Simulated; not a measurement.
## Molecular dynamics, with input and output: CH7BO (part 1 of 3)

The run: molecular dynamics of CH7BO. Method and program: RKS PBE0-D4/cc-pVDZ.

It belongs to a series of runs on one base structure; here: dynamics from the highest image of the converged band. Figures and captions count atoms from 1; the log counts them from 0 in places.

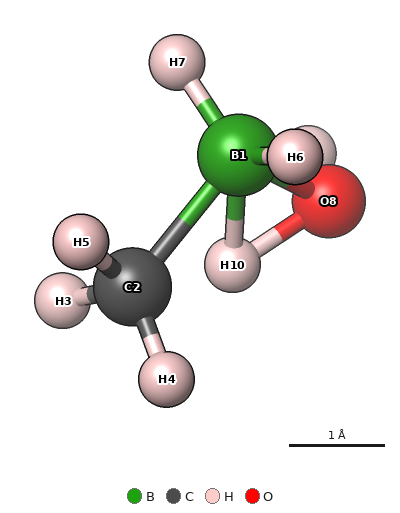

Figure 1. The starting structure (ball-and-stick view, seen at a tilt; atoms are numbered from 1 in the order of the input). Bond lengths as drawn: B–C 1.78 Å, B–H 1.21 to 1.42 Å, B–O 1.58 Å, C–H 1.10 Å and H–O 0.97 to 1.26 Å.

## Input
```yaml
crystal:
  periodic: [false, false, false]
  atoms:
    - { symbol: B, position_ang: [0.060787, -0.35384, 0.157613] }
    - { symbol: C, position_ang: [-0.023843, -0.005847, 1.90185] }
    - { symbol: H, position_ang: [-0.976007, -0.083267, 2.45128] }
    - { symbol: H, position_ang: [0.813431, -0.305692, 2.550141] }
    - { symbol: H, position_ang: [0.115934, 1.061731, 1.674292] }
    - { symbol: H, position_ang: [1.176276, -0.066122, -0.203235] }
    - { symbol: H, position_ang: [-0.894012, 0.183588, -0.359399] }
    - { symbol: O, position_ang: [-0.10247, -1.928216, 0.230919] }
    - { symbol: H, position_ang: [-1.002388, -2.154616, -0.035279] }
    - { symbol: H, position_ang: [-0.158607, -1.214119, 1.268514] }
basis:
  gaussian: { orbitals: cc-pVDZ }
hamiltonian:
  xc: pbe0
  dispersion: d4
md:
  timestep: 0.5
  n_steps: 200
  ensemble: nve
  temperature: 100.0
  initial_velocities: maxwell_boltzmann
  seed: 7207
```

Command:
```bash
dft run input.yaml --threads 1 --pin off --max-ram 2048MiB --backend cpu --events-out ev --progress --plain --runs-dir out
```

## What the program printed
```
Engine: dft, aarch64-unknown-linux-gnu
Functional definition: PBE0
  parameter a = 0.25
  parameter kappa = 0.804
  parameter beta = 0.06672455060314922
  exchange = (1 - a)*pbe_x(kappa = kappa, mu = beta*pi^2/3) + a*exact_x
  correlation = pbe_c(beta = beta)
810 factors; integrals over basis functions are off by at most 4.3e-4 eV
mean field evaluation 1: about -3863.9471 eV, gradient 4.7e1 eV
mean field evaluation 2: about -3862.5330 eV, gradient 5.5e1 eV
mean field evaluation 4: about -3868.7051 eV, gradient 2.0e0 eV
mean field evaluation 8: about -3868.7100 eV, gradient 7.3e-2 eV
mean field -3868.70998299 eV, -142.1724695690 hartree, gradient 1.1e-5 eV, S^2 0.000000; 0 other end points of the search recorded, 0 dependent functions left out
the calculation of the forces begins
reference -3868.71000631 eV, -142.1724704262 hartree; 13, 13 occupied and 64, 64 virtual orbitals, 810 factors
md step     0: t =     0.00 fs  T =   100.0 K  F+E_penalty+E_count = -3868.80607624 eV  E_kin = 0.103408 eV  conserved = -3868.70266824 eV  (24 SCF iters)
these checks for a lower state are left out or cut short: starts, cluster_reference, orbital_swaps, neighbouring_geometries, increment
810 factors; integrals over basis functions are off by at most 4.2e-4 eV
mean field evaluation 16: about -3868.7111 eV, gradient 5.0e-1 eV
mean field -3868.70812974 eV, -142.1724014633 hartree, gradient 2.4e-5 eV, S^2 0.000000; 0 other end points of the search recorded, 0 dependent functions left out
the calculation of the forces begins
reference -3868.70815305 eV, -142.1724023202 hartree; 13, 13 occupied and 64, 64 virtual orbitals, 810 factors
md step     1: t =     0.50 fs  T =    98.2 K  F+E_penalty+E_count = -3868.80423472 eV  E_kin = 0.101589 eV  conserved = -3868.70264608 eV  (25 SCF iters)
[... from here on the SCF iterations and repeated set-up lines of each step are left out, up to the last step ...]
md step     2: t =     1.00 fs  T =    93.4 K  F+E_penalty+E_count = -3868.79918839 eV  E_kin = 0.096607 eV  conserved = -3868.70258117 eV  (25 SCF iters)
md step     3: t =     1.50 fs  T =    86.5 K  F+E_penalty+E_count = -3868.79196230 eV  E_kin = 0.089466 eV  conserved = -3868.70249601 eV  (24 SCF iters)
md step     4: t =     2.00 fs  T =    78.8 K  F+E_penalty+E_count = -3868.78389409 eV  E_kin = 0.081474 eV  conserved = -3868.70242030 eV  (25 SCF iters)
md step     5: t =     2.50 fs  T =    71.4 K  F+E_penalty+E_count = -3868.77617443 eV  E_kin = 0.073797 eV  conserved = -3868.70237745 eV  (21 SCF iters)
md step     6: t =     3.00 fs  T =    64.9 K  F+E_penalty+E_count = -3868.76948524 eV  E_kin = 0.067111 eV  conserved = -3868.70237425 eV  (22 SCF iters)
md step     7: t =     3.50 fs  T =    59.5 K  F+E_penalty+E_count = -3868.76389265 eV  E_kin = 0.061493 eV  conserved = -3868.70239956 eV  (22 SCF iters)
md step     8: t =     4.00 fs  T =    54.7 K  F+E_penalty+E_count = -3868.75901627 eV  E_kin = 0.056584 eV  conserved = -3868.70243180 eV  (25 SCF iters)
md step     9: t =     4.50 fs  T =    50.2 K  F+E_penalty+E_count = -3868.75436113 eV  E_kin = 0.051911 eV  conserved = -3868.70245010 eV  (25 SCF iters)
md step    10: t =     5.00 fs  T =    45.6 K  F+E_penalty+E_count = -3868.74964298 eV  E_kin = 0.047200 eV  conserved = -3868.70244275 eV  (24 SCF iters)
md step    11: t =     5.50 fs  T =    41.2 K  F+E_penalty+E_count = -3868.74497420 eV  E_kin = 0.042564 eV  conserved = -3868.70240993 eV  (22 SCF iters)
md step    12: t =     6.00 fs  T =    37.2 K  F+E_penalty+E_count = -3868.74086472 eV  E_kin = 0.038503 eV  conserved = -3868.70236131 eV  (22 SCF iters)
md step    13: t =     6.50 fs  T =    34.6 K  F+E_penalty+E_count = -3868.73807335 eV  E_kin = 0.035763 eV  conserved = -3868.70231084 eV  (23 SCF iters)
md step    14: t =     7.00 fs  T =    34.0 K  F+E_penalty+E_count = -3868.73739078 eV  E_kin = 0.035120 eV  conserved = -3868.70227098 eV  (25 SCF iters)
md step    15: t =     7.50 fs  T =    36.0 K  F+E_penalty+E_count = -3868.73944415 eV  E_kin = 0.037196 eV  conserved = -3868.70224850 eV  (25 SCF iters)
md step    16: t =     8.00 fs  T =    41.0 K  F+E_penalty+E_count = -3868.74459048 eV  E_kin = 0.042348 eV  conserved = -3868.70224262 eV  (25 SCF iters)
md step    17: t =     8.50 fs  T =    49.0 K  F+E_penalty+E_count = -3868.75292838 eV  E_kin = 0.050682 eV  conserved = -3868.70224621 eV  (25 SCF iters)
md step    18: t =     9.00 fs  T =    60.1 K  F+E_penalty+E_count = -3868.76440846 eV  E_kin = 0.062159 eV  conserved = -3868.70224939 eV  (24 SCF iters)
md step    19: t =     9.50 fs  T =    74.2 K  F+E_penalty+E_count = -3868.77898505 eV  E_kin = 0.076740 eV  conserved = -3868.70224479 eV  (24 SCF iters)
md step    20: t =    10.00 fs  T =    91.4 K  F+E_penalty+E_count = -3868.79673600 eV  E_kin = 0.094506 eV  conserved = -3868.70222983 eV  (25 SCF iters)
md step    21: t =    10.50 fs  T =   111.9 K  F+E_penalty+E_count = -3868.81790776 eV  E_kin = 0.115701 eV  conserved = -3868.70220714 eV  (24 SCF iters)
md step    22: t =    11.00 fs  T =   136.1 K  F+E_penalty+E_count = -3868.84288537 eV  E_kin = 0.140703 eV  conserved = -3868.70218257 eV  (23 SCF iters)
md step    23: t =    11.50 fs  T =   164.3 K  F+E_penalty+E_count = -3868.87211604 eV  E_kin = 0.169951 eV  conserved = -3868.70216511 eV  (23 SCF iters)
md step    24: t =    12.00 fs  T =   197.1 K  F+E_penalty+E_count = -3868.90599041 eV  E_kin = 0.203820 eV  conserved = -3868.70217011 eV  (24 SCF iters)
md step    25: t =    12.50 fs  T =   234.4 K  F+E_penalty+E_count = -3868.94463643 eV  E_kin = 0.242413 eV  conserved = -3868.70222340 eV  (23 SCF iters)
md step    26: t =    13.00 fs  T =   275.8 K  F+E_penalty+E_count = -3868.98757600 eV  E_kin = 0.285217 eV  conserved = -3868.70235925 eV  (24 SCF iters, 3 dispersion substeps)
md step    27: t =    13.50 fs  T =   319.8 K  F+E_penalty+E_count = -3869.03330458 eV  E_kin = 0.330709 eV  conserved = -3868.70259560 eV  (24 SCF iters, 3 dispersion substeps)
md step    28: t =    14.00 fs  T =   363.8 K  F+E_penalty+E_count = -3869.07909598 eV  E_kin = 0.376199 eV  conserved = -3868.70289736 eV  (24 SCF iters, 3 dispersion substeps)
md step    29: t =    14.50 fs  T =   404.6 K  F+E_penalty+E_count = -3869.12155960 eV  E_kin = 0.418424 eV  conserved = -3868.70313563 eV  (24 SCF iters, 3 dispersion substeps)
md step    30: t =    15.00 fs  T =   440.3 K  F+E_penalty+E_count = -3869.15846092 eV  E_kin = 0.455354 eV  conserved = -3868.70310709 eV  (24 SCF iters, 3 dispersion substeps)
md step    31: t =    15.50 fs  T =   472.7 K  F+E_penalty+E_count = -3869.19151110 eV  E_kin = 0.488816 eV  conserved = -3868.70269466 eV  (24 SCF iters, 3 dispersion substeps)
md step    32: t =    16.00 fs  T =   508.2 K  F+E_penalty+E_count = -3869.22767634 eV  E_kin = 0.525561 eV  conserved = -3868.70211532 eV  (23 SCF iters, 3 dispersion substeps)
md step    33: t =    16.50 fs  T =   554.8 K  F+E_penalty+E_count = -3869.27563808 eV  E_kin = 0.573728 eV  conserved = -3868.70191015 eV  (24 SCF iters, 3 dispersion substeps)
md step    34: t =    17.00 fs  T =   614.8 K  F+E_penalty+E_count = -3869.33816659 eV  E_kin = 0.635713 eV  conserved = -3868.70245329 eV  (24 SCF iters, 3 dispersion substeps)
md step    35: t =    17.50 fs  T =   680.6 K  F+E_penalty+E_count = -3869.40729174 eV  E_kin = 0.703808 eV  conserved = -3868.70348357 eV  (24 SCF iters, 3 dispersion substeps)
md step    36: t =    18.00 fs  T =   738.7 K  F+E_penalty+E_count = -3869.46826034 eV  E_kin = 0.763923 eV  conserved = -3868.70433773 eV  (23 SCF iters, 3 dispersion substeps)
md step    37: t =    18.50 fs  T =   777.9 K  F+E_penalty+E_count = -3869.50898263 eV  E_kin = 0.804403 eV  conserved = -3868.70457982 eV  (24 SCF iters, 3 dispersion substeps)
md step    38: t =    19.00 fs  T =   795.1 K  F+E_penalty+E_count = -3869.52641176 eV  E_kin = 0.822164 eV  conserved = -3868.70424761 eV  (24 SCF iters, 3 dispersion substeps)
md step    39: t =    19.50 fs  T =   795.4 K  F+E_penalty+E_count = -3869.52618892 eV  E_kin = 0.822550 eV  conserved = -3868.70363935 eV  (22 SCF iters, 3 dispersion substeps)
md step    40: t =    20.00 fs  T =   788.4 K  F+E_penalty+E_count = -3869.51830757 eV  E_kin = 0.815270 eV  conserved = -3868.70303799 eV  (24 SCF iters, 3 dispersion substeps)
md step    41: t =    20.50 fs  T =   783.5 K  F+E_penalty+E_count = -3869.51275345 eV  E_kin = 0.810151 eV  conserved = -3868.70260212 eV  (24 SCF iters, 3 dispersion substeps)
md step    42: t =    21.00 fs  T =   787.7 K  F+E_penalty+E_count = -3869.51689172 eV  E_kin = 0.814504 eV  conserved = -3868.70238803 eV  (24 SCF iters, 3 dispersion substeps)
md step    43: t =    21.50 fs  T =   804.6 K  F+E_penalty+E_count = -3869.53441726 eV  E_kin = 0.832010 eV  conserved = -3868.70240727 eV  (23 SCF iters, 3 dispersion substeps)
md step    44: t =    22.00 fs  T =   834.0 K  F+E_penalty+E_count = -3869.56507519 eV  E_kin = 0.862415 eV  conserved = -3868.70266056 eV  (22 SCF iters, 3 dispersion substeps)
md step    45: t =    22.50 fs  T =   871.8 K  F+E_penalty+E_count = -3869.60464954 eV  E_kin = 0.901516 eV  conserved = -3868.70313329 eV  (23 SCF iters, 3 dispersion substeps)
md step    46: t =    23.00 fs  T =   910.5 K  F+E_penalty+E_count = -3869.64529041 eV  E_kin = 0.941536 eV  conserved = -3868.70375476 eV  (23 SCF iters, 3 dispersion substeps)
md step    47: t =    23.50 fs  T =   940.4 K  F+E_penalty+E_count = -3869.67678171 eV  E_kin = 0.972440 eV  conserved = -3868.70434173 eV  (23 SCF iters, 3 dispersion substeps)
md step    48: t =    24.00 fs  T =   952.5 K  F+E_penalty+E_count = -3869.68954064 eV  E_kin = 0.984959 eV  conserved = -3868.70458181 eV  (23 SCF iters, 3 dispersion substeps)
md step    49: t =    24.50 fs  T =   943.1 K  F+E_penalty+E_count = -3869.67939611 eV  E_kin = 0.975222 eV  conserved = -3868.70417384 eV  (23 SCF iters, 3 dispersion substeps)
md step    50: t =    25.00 fs  T =   917.4 K  F+E_penalty+E_count = -3869.65186148 eV  E_kin = 0.948697 eV  conserved = -3868.70316486 eV  (23 SCF iters, 3 dispersion substeps)
md step    51: t =    25.50 fs  T =   888.6 K  F+E_penalty+E_count = -3869.62110381 eV  E_kin = 0.918925 eV  conserved = -3868.70217861 eV  (22 SCF iters, 3 dispersion substeps)
md step    52: t =    26.00 fs  T =   869.2 K  F+E_penalty+E_count = -3869.60086190 eV  E_kin = 0.898848 eV  conserved = -3868.70201409 eV  (22 SCF iters, 3 dispersion substeps)
md step    53: t =    26.50 fs  T =   861.1 K  F+E_penalty+E_count = -3869.59328283 eV  E_kin = 0.890472 eV  conserved = -3868.70281105 eV  (22 SCF iters, 3 dispersion substeps)
md step    54: t =    27.00 fs  T =   854.0 K  F+E_penalty+E_count = -3869.58698393 eV  E_kin = 0.883109 eV  conserved = -3868.70387515 eV  (23 SCF iters, 3 dispersion substeps)
md step    55: t =    27.50 fs  T =   833.8 K  F+E_penalty+E_count = -3869.56668265 eV  E_kin = 0.862251 eV  conserved = -3868.70443129 eV  (23 SCF iters, 3 dispersion substeps)
md step    56: t =    28.00 fs  T =   793.1 K  F+E_penalty+E_count = -3869.52433264 eV  E_kin = 0.820077 eV  conserved = -3868.70425519 eV  (23 SCF iters, 3 dispersion substeps)
md step    57: t =    28.50 fs  T =   734.1 K  F+E_penalty+E_count = -3869.46276341 eV  E_kin = 0.759164 eV  conserved = -3868.70359923 eV  (23 SCF iters, 3 dispersion substeps)
md step    58: t =    29.00 fs  T =   666.7 K  F+E_penalty+E_count = -3869.39226230 eV  E_kin = 0.689435 eV  conserved = -3868.70282716 eV  (23 SCF iters, 3 dispersion substeps)
md step    59: t =    29.50 fs  T =   602.4 K  F+E_penalty+E_count = -3869.32511854 eV  E_kin = 0.622922 eV  conserved = -3868.70219688 eV  (22 SCF iters, 3 dispersion substeps)
md step    60: t =    30.00 fs  T =   550.9 K  F+E_penalty+E_count = -3869.27148592 eV  E_kin = 0.569647 eV  conserved = -3868.70183852 eV  (23 SCF iters, 3 dispersion substeps)
md step    61: t =    30.50 fs  T =   517.7 K  F+E_penalty+E_count = -3869.23714786 eV  E_kin = 0.535343 eV  conserved = -3868.70180517 eV  (23 SCF iters, 3 dispersion substeps)
md step    62: t =    31.00 fs  T =   503.3 K  F+E_penalty+E_count = -3869.22256863 eV  E_kin = 0.520461 eV  conserved = -3868.70210799 eV  (23 SCF iters, 3 dispersion substeps)
md step    63: t =    31.50 fs  T =   502.9 K  F+E_penalty+E_count = -3869.22275669 eV  E_kin = 0.520053 eV  conserved = -3868.70270405 eV  (22 SCF iters, 3 dispersion substeps)
md step    64: t =    32.00 fs  T =   507.4 K  F+E_penalty+E_count = -3869.22813005 eV  E_kin = 0.524689 eV  conserved = -3868.70344095 eV  (24 SCF iters, 3 dispersion substeps)
md step    65: t =    32.50 fs  T =   505.9 K  F+E_penalty+E_count = -3869.22716321 eV  E_kin = 0.523161 eV  conserved = -3868.70400177 eV  (22 SCF iters, 3 dispersion substeps)
md step    66: t =    33.00 fs  T =   490.8 K  F+E_penalty+E_count = -3869.21144728 eV  E_kin = 0.507483 eV  conserved = -3868.70396478 eV  (22 SCF iters, 3 dispersion substeps)
md step    67: t =    33.50 fs  T =   463.0 K  F+E_penalty+E_count = -3869.18192588 eV  E_kin = 0.478810 eV  conserved = -3868.70311631 eV  (23 SCF iters, 3 dispersion substeps)
md step    68: t =    34.00 fs  T =   434.8 K  F+E_penalty+E_count = -3869.15152434 eV  E_kin = 0.449642 eV  conserved = -3868.70188189 eV  (23 SCF iters, 3 dispersion substeps)
md step    69: t =    34.50 fs  T =   422.8 K  F+E_penalty+E_count = -3869.13841395 eV  E_kin = 0.437181 eV  conserved = -3868.70123272 eV  (22 SCF iters, 3 dispersion substeps)
md step    70: t =    35.00 fs  T =   435.4 K  F+E_penalty+E_count = -3869.15201976 eV  E_kin = 0.450271 eV  conserved = -3868.70174843 eV  (23 SCF iters, 3 dispersion substeps)
md step    71: t =    35.50 fs  T =   466.1 K  F+E_penalty+E_count = -3869.18489247 eV  E_kin = 0.481953 eV  conserved = -3868.70293899 eV  (23 SCF iters, 3 dispersion substeps)
md step    72: t =    36.00 fs  T =   498.6 K  F+E_penalty+E_count = -3869.21949360 eV  E_kin = 0.515635 eV  conserved = -3868.70385891 eV  (23 SCF iters, 3 dispersion substeps)
md step    73: t =    36.50 fs  T =   519.9 K  F+E_penalty+E_count = -3869.24172423 eV  E_kin = 0.537659 eV  conserved = -3868.70406476 eV  (23 SCF iters, 3 dispersion substeps)
md step    74: t =    37.00 fs  T =   526.2 K  F+E_penalty+E_count = -3869.24790591 eV  E_kin = 0.544175 eV  conserved = -3868.70373065 eV  (22 SCF iters, 3 dispersion substeps)
md step    75: t =    37.50 fs  T =   521.8 K  F+E_penalty+E_count = -3869.24280703 eV  E_kin = 0.539597 eV  conserved = -3868.70321024 eV  (23 SCF iters, 3 dispersion substeps)
md step    76: t =    38.00 fs  T =   514.2 K  F+E_penalty+E_count = -3869.23449665 eV  E_kin = 0.531757 eV  conserved = -3868.70274004 eV  (22 SCF iters, 3 dispersion substeps)
md step    77: t =    38.50 fs  T =   510.7 K  F+E_penalty+E_count = -3869.23052854 eV  E_kin = 0.528104 eV  conserved = -3868.70242484 eV  (23 SCF iters, 3 dispersion substeps)
md step    78: t =    39.00 fs  T =   516.1 K  F+E_penalty+E_count = -3869.23603838 eV  E_kin = 0.533719 eV  conserved = -3868.70231900 eV  (23 SCF iters, 3 dispersion substeps)
md step    79: t =    39.50 fs  T =   532.1 K  F+E_penalty+E_count = -3869.25273057 eV  E_kin = 0.550262 eV  conserved = -3868.70246831 eV  (22 SCF iters, 3 dispersion substeps)
md step    80: t =    40.00 fs  T =   556.3 K  F+E_penalty+E_count = -3869.27816311 eV  E_kin = 0.575274 eV  conserved = -3868.70288873 eV  (23 SCF iters, 3 dispersion substeps)
md step    81: t =    40.50 fs  T =   582.3 K  F+E_penalty+E_count = -3869.30563694 eV  E_kin = 0.602130 eV  conserved = -3868.70350664 eV  (23 SCF iters, 3 dispersion substeps)
md step    82: t =    41.00 fs  T =   601.0 K  F+E_penalty+E_count = -3869.32556433 eV  E_kin = 0.621467 eV  conserved = -3868.70409736 eV  (24 SCF iters, 3 dispersion substeps)
md step    83: t =    41.50 fs  T =   604.2 K  F+E_penalty+E_count = -3869.32911786 eV  E_kin = 0.624818 eV  conserved = -3868.70430030 eV  (24 SCF iters, 3 dispersion substeps)
md step    84: t =    42.00 fs  T =   589.8 K  F+E_penalty+E_count = -3869.31368891 eV  E_kin = 0.609869 eV  conserved = -3868.70381983 eV  (24 SCF iters, 3 dispersion substeps)
md step    85: t =    42.50 fs  T =   564.9 K  F+E_penalty+E_count = -3869.28695679 eV  E_kin = 0.584166 eV  conserved = -3868.70279050 eV  (24 SCF iters, 3 dispersion substeps)
md step    86: t =    43.00 fs  T =   544.0 K  F+E_penalty+E_count = -3869.26442324 eV  E_kin = 0.562515 eV  conserved = -3868.70190806 eV  (24 SCF iters, 3 dispersion substeps)
md step    87: t =    43.50 fs  T =   538.9 K  F+E_penalty+E_count = -3869.25914008 eV  E_kin = 0.557261 eV  conserved = -3868.70187956 eV  (24 SCF iters, 3 dispersion substeps)
md step    88: t =    44.00 fs  T =   550.3 K  F+E_penalty+E_count = -3869.27167214 eV  E_kin = 0.569008 eV  conserved = -3868.70266437 eV  (24 SCF iters, 3 dispersion substeps)
md step    89: t =    44.50 fs  T =   567.7 K  F+E_penalty+E_count = -3869.29061769 eV  E_kin = 0.587059 eV  conserved = -3868.70355843 eV  (24 SCF iters, 3 dispersion substeps)
md step    90: t =    45.00 fs  T =   578.9 K  F+E_penalty+E_count = -3869.30257671 eV  E_kin = 0.598601 eV  conserved = -3868.70397540 eV  (24 SCF iters, 3 dispersion substeps)
md step    91: t =    45.50 fs  T =   577.4 K  F+E_penalty+E_count = -3869.30090863 eV  E_kin = 0.597058 eV  conserved = -3868.70385042 eV  (24 SCF iters, 3 dispersion substeps)
md step    92: t =    46.00 fs  T =   564.5 K  F+E_penalty+E_count = -3869.28720373 eV  E_kin = 0.583780 eV  conserved = -3868.70342364 eV  (24 SCF iters, 3 dispersion substeps)
md step    93: t =    46.50 fs  T =   546.4 K  F+E_penalty+E_count = -3869.26799235 eV  E_kin = 0.565060 eV  conserved = -3868.70293218 eV  (24 SCF iters, 3 dispersion substeps)
md step    94: t =    47.00 fs  T =   530.5 K  F+E_penalty+E_count = -3869.25109098 eV  E_kin = 0.548578 eV  conserved = -3868.70251263 eV  (24 SCF iters, 3 dispersion substeps)
md step    95: t =    47.50 fs  T =   523.2 K  F+E_penalty+E_count = -3869.24328001 eV  E_kin = 0.541040 eV  conserved = -3868.70224041 eV  (23 SCF iters, 3 dispersion substeps)
md step    96: t =    48.00 fs  T =   528.7 K  F+E_penalty+E_count = -3869.24893917 eV  E_kin = 0.546766 eV  conserved = -3868.70217350 eV  (23 SCF iters, 3 dispersion substeps)
md step    97: t =    48.50 fs  T =   548.0 K  F+E_penalty+E_count = -3869.26904887 eV  E_kin = 0.566694 eV  conserved = -3868.70235528 eV  (23 SCF iters, 3 dispersion substeps)
md step    98: t =    49.00 fs  T =   578.0 K  F+E_penalty+E_count = -3869.30052009 eV  E_kin = 0.597737 eV  conserved = -3868.70278265 eV  (23 SCF iters, 3 dispersion substeps)
md step    99: t =    49.50 fs  T =   612.1 K  F+E_penalty+E_count = -3869.33633873 eV  E_kin = 0.632984 eV  conserved = -3868.70335453 eV  (23 SCF iters, 3 dispersion substeps)
md step   100: t =    50.00 fs  T =   641.6 K  F+E_penalty+E_count = -3869.36727304 eV  E_kin = 0.663439 eV  conserved = -3868.70383418 eV  (23 SCF iters, 3 dispersion substeps)
md step   101: t =    50.50 fs  T =   659.2 K  F+E_penalty+E_count = -3869.38559126 eV  E_kin = 0.681689 eV  conserved = -3868.70390276 eV  (23 SCF iters, 3 dispersion substeps)
md step   102: t =    51.00 fs  T =   663.8 K  F+E_penalty+E_count = -3869.38979530 eV  E_kin = 0.686410 eV  conserved = -3868.70338528 eV  (23 SCF iters, 3 dispersion substeps)
```

Run time: the PBE0-D4/cc-pVDZ dynamics run behind this (10 atoms in its input) took 6 min on one thread of Arm Neoverse V2, with a peak memory of 0.13 GiB. The host was shared, and the program was a development build.
